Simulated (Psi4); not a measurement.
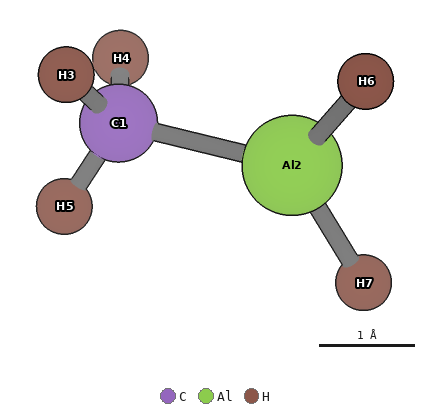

**Figure 1.** The input geometry (ball-and-stick view, seen at a tilt; atoms are numbered from 1 in the order of the input). Sticks mark near contacts. Bond lengths as drawn: Al–C 1.95 Å, Al–H 1.59 Å and C–H 1.09 to 1.10 Å.

**Run report: CH5Al, single-point calculation**

System: CH5Al, SMILES [CH3][AlH2].
Method: M08-HX/jun-cc-pV(D+d)Z, RKS (Psi4 1.11).

The geometry comes from this level: PBE0-D4/def2-TZVP.

### The program's output
```
=> Loading Basis Set <=

    Name: JUN-CC-PV(D+D)Z
    Role: ORBITAL
    Keyword: BASIS

         ---------------------------------------------------------
                                   SCF
                              RKS Reference
                        1 Threads,   1525 MiB Core
         ---------------------------------------------------------

  ==> Geometry <==

    Molecular point group: c1
    Full point group: C1

    Geometry (in Angstrom), charge = 0, multiplicity = 1:

       Center              X                  Y                   Z               Mass
    ------------   -----------------  -----------------  -----------------  -----------------
         C           -0.448500000000    -0.695600000000    -0.355500000000    12.000000000000
         AL           0.562900000000     0.778300000000     0.424700000000    26.981538530000
         H           -1.063100000000    -1.219600000000     0.380800000000     1.007825032230
         H           -1.134400000000    -0.306400000000    -1.118200000000     1.007825032230
         H            0.193400000000    -1.425500000000    -0.855600000000     1.007825032230
         H            0.016000000000     1.549300000000     1.703400000000     1.007825032230
         H            1.934800000000     1.251600000000    -0.225400000000     1.007825032230

  Running in c1 symmetry.

  Rotational constants: A =      2.43454  B =      0.31726  C =      0.29603 [cm^-1]
  Rotational constants: A =  72985.53045  B =   9511.10877  C =   8874.88297 [MHz]
  Nuclear repulsion =   50.618451726653156

  Charge       = 0
  Multiplicity = 1
  Electrons    = 24
  Nalpha       = 12
  Nbeta        = 12

  ==> Algorithm <==

  SCF Algorithm Type is MEM_DF.
  DIIS enabled.
  MOM disabled.
  Fractional occupation disabled.
  Guess Type is SAD.
  Energy threshold   = 1.00e-06
  Density threshold  = 1.00e-06
  Integral threshold = 1.00e-12

  ==> Primary Basis <==

  Basis Set: JUN-CC-PV(D+D)Z
    Blend: JUN-CC-PV(D+D)Z
    Number of shells: 34
    Number of basis functions: 70
    Number of Cartesian functions: 73
    Spherical Harmonics?: true
    Max angular momentum: 2

  ==> DFT Potential <==

   => LibXC <=

    Version 7.1.2

   => Composite Functional: M08-HX <=

    Deriv               =              1
    GGA                 =           TRUE
    Meta                =           TRUE

    Exchange Hybrid     =           TRUE
    MP2 Hybrid          =          FALSE

   => Exchange Functionals <=

    1.0000   XC_HYB_MGGA_X_M08_HX

   => Exact (HF) Exchange <=

    0.5223               HF

   => Correlation Functionals <=

    1.0000   XC_MGGA_C_M08_HX

   => LibXC Density Thresholds  <==

    XC_MGGA_C_M08_HX:  1.00E-15
    XC_HYB_MGGA_X_M08_HX:  1.00E-15

   => Molecular Quadrature <=

    Radial Scheme          =       TREUTLER
    Pruning Scheme         =           NONE
    Nuclear Scheme         =       TREUTLER

    Blocking Scheme        =         OCTREE
    BS radius alpha        =              1
    Pruning alpha          =              1
    Radial Points          =             75
    Spherical Points       =            302
    Total Points           =         153838
    Total Blocks           =           1200
    Max Points             =            256
    Max Functions          =             70
    Weights Tolerance      =       1.00E-15

   => Loading Basis Set <=

    Name: (JUN-CC-PV(D+D)Z AUX)
    Role: JKFIT
    Keyword: DF_BASIS_SCF

  ==> Integral Setup <==

  DFHelper Memory: AOs need 0.013 GiB; user supplied 0.390 GiB.
  SCF_SUBTYPE=INCORE selected. In-core MEM_DF algorithm will be used.
  Using in-core AOs.

  ==> MemDFJK: Density-Fitted J/K Matrices <==

    J tasked:                   Yes
    K tasked:                   Yes
    wK tasked:                   No
    Memory [MiB]:               399
    Algorithm:                 Core
    Schwarz Cutoff:           1E-12
    Mask sparsity (%):       0.0000
    Fitting Condition:        1E-10

   => Auxiliary Basis Set <=

  Basis Set: (JUN-CC-PV(D+D)Z AUX)
    Blend: JUN-CC-PVDZ-JKFIT
    Number of shells: 111
    Number of basis functions: 315
    Number of Cartesian functions: 356
    Spherical Harmonics?: true
    Max angular momentum: 3

  Cached 100.0% of DFT collocation blocks in 0.727 [GiB].

  Minimum eigenvalue in the overlap matrix is 2.0356074761E-03.
  Reciprocal condition number of the overlap matrix is 3.1931752244E-04.
    Using symmetric orthogonalization.

  ==> Pre-Iterations <==

  SCF Guess: Superposition of Atomic Densities via on-the-fly atomic UHF (no occupation information).

   -------------------------
    Irrep   Nso     Nmo
   -------------------------
     A         70      70
   -------------------------
    Total      70      70
   -------------------------

  ==> Iterations <==

                           Total Energy        Delta E     RMS |[F,P]|

   @DF-RKS iter SAD:  -282.81393122995109   -2.82814e+02   0.00000e+00
   @DF-RKS iter   1:  -283.30478021278486   -4.90849e-01   8.76399e-03 ADIIS/DIIS
   @DF-RKS iter   2:  -283.32039260194011   -1.56124e-02   7.80909e-03 ADIIS/DIIS
   @DF-RKS iter   3:  -283.50055775802014   -1.80165e-01   4.45974e-04 ADIIS/DIIS
   @DF-RKS iter   4:  -283.50123834429394   -6.80586e-04   5.04745e-05 DIIS
   @DF-RKS iter   5:  -283.50125008503352   -1.17407e-05   1.20466e-05 DIIS
   @DF-RKS iter   6:  -283.50125070968727   -6.24654e-07   4.43047e-06 DIIS
   @DF-RKS iter   7:  -283.50125076410887   -5.44216e-08   2.72809e-06 DIIS
   @DF-RKS iter   8:  -283.50125078376800   -1.96591e-08   6.61475e-07 DIIS
  Energy and wave function converged.

  ==> Post-Iterations <==

   Electrons on quadrature grid:
      Ntotal   =   23.9999887735 ; deviation = -1.123e-05

    Orbital Energies [Eh]
    ---------------------

    Doubly Occupied:

       1A    -56.840541     2A    -10.511033     3A     -4.355766
       4A     -2.877645     5A     -2.872123     6A     -2.871512
       7A     -0.772356     8A     -0.462558     9A     -0.460480
      10A     -0.457292    11A     -0.347707    12A     -0.345417

    Virtual:

      13A     -0.047763    14A     -0.024445    15A     -0.003570
      16A     -0.000890    17A      0.015492    18A      0.042701
      19A      0.051008    20A      0.051750    21A      0.071527
      22A      0.088602    23A      0.115098    24A      0.130696
      25A      0.182250    26A      0.193426    27A      0.269394
      28A      0.278979    29A      0.289038    30A      0.302556
      31A      0.308532    32A      0.323835    33A      0.386038
      34A      0.409757    35A      0.430661    36A      0.513648
      37A      0.624575    38A      0.637024    39A      0.647299
      40A      0.710092    41A      0.723447    42A      0.781354
      43A      0.810926    44A      0.900989    45A      1.073698
      46A      1.107160    47A      1.205084    48A      1.435313
      49A      1.444603    50A      1.462186    51A      1.484320
      52A      1.565721    53A      1.613793    54A      1.658751
      55A      1.697150    56A      1.710248    57A      1.770987
      58A      1.817041    59A      1.904804    60A      1.997013
      61A      2.118880    62A      2.145826    63A      2.185982
      64A      2.239971    65A      2.293330    66A      2.354858
      67A      2.410395    68A      2.490091    69A      2.499416
      70A      2.529654

    Final Occupation by Irrep:
              A
    DOCC [    12 ]
    NA   [    12 ]
    NB   [    12 ]

  @DF-RKS Final Energy:  -283.50125078376800

   => Energetics <=

    Nuclear Repulsion Energy =             50.6184517266531557
    One-Electron Energy =                -491.5660038207224716
    Two-Electron Energy =                 170.2532840154250380
    DFT Exchange-Correlation Energy =     -12.8069827051237546
    Empirical Dispersion Energy =           0.0000000000000000
    VV10 Nonlocal Energy =                  0.0000000000000000
    Total Energy =                       -283.5012507837680005

Computation Completed

Properties will be evaluated at   0.000000,   0.000000,   0.000000 [a0]

Properties computed using the SCF density matrix

 Multipole Moments:

 ------------------------------------------------------------------------------------
     Multipole            Electronic (a.u.)      Nuclear  (a.u.)        Total (a.u.)
 ------------------------------------------------------------------------------------

 L = 1.  Multiply by 2.5417464519 to convert [e a0] to [Debye]
 Dipole X            :         -8.8010705            8.6424735           -0.1585970
 Dipole Y            :        -11.1857643           10.9485063           -0.2372580
 Dipole Z            :         -6.3066864            6.1852626           -0.1214238
 Magnitude           :                                                    0.3101421

 ------------------------------------------------------------------------------------

	total time  =          5 seconds =       0.08 minutes
```

### Standard output
```
E = -283.501250784
```

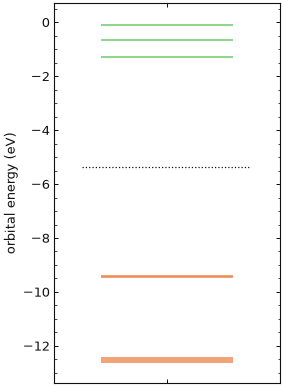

**Figure 2.** Orbital energies near the frontier; the dotted line parts filled from empty levels, and levels within 0.02 eV of each other stand side by side. Highest filled −9.40 eV, lowest empty −1.30 eV, 8.10 eV apart.

This output came from the following input.

### Input (ch5al.py)
```python
import psi4

psi4.set_memory(1600000000)
psi4.set_num_threads(1)
psi4.core.set_output_file('output.dat', False)

with open('ch5al.xyz') as f:
    atoms = ''.join(f.readlines()[2:])
m = psi4.geometry('0 1\n' + atoms + 'symmetry c1\nno_reorient\nno_com')

psi4.set_options({
    'basis': 'jun-cc-pV(D+d)Z',
    'reference': 'rks',
    'scf_type': 'mem_df',
    'diis_max_vecs': 3,
})

E = psi4.energy("m08-hx", molecule=m)
print('E =', round(E, 9))
```

### File ch5al.xyz
```
7
CH5Al
C     -0.448500    -0.695600    -0.355500
Al     0.562900     0.778300     0.424700
H     -1.063100    -1.219600     0.380800
H     -1.134400    -0.306400    -1.118200
H      0.193400    -1.425500    -0.855600
H      0.016000     1.549300     1.703400
H      1.934800     1.251600    -0.225400
```

Run as:
```bash
python ch5al.py
```

### Results in brief

| quantity | value |
| --- | --- |
| outcome | converged |
| total energy | −283.501251 hartree |
| basis functions | 70 |
| HOMO | −9.40 eV |
| LUMO | −1.30 eV |
| dipole moment | 0.79 D |
| hardware | 1 thread of AMD EPYC (Zen 5), 16 GiB of memory available, shared host |
| wall time | 6.6 s |
| peak memory | 1 GiB |

### Remarks

Settings noted for this run: diis_max_vecs set to 3.
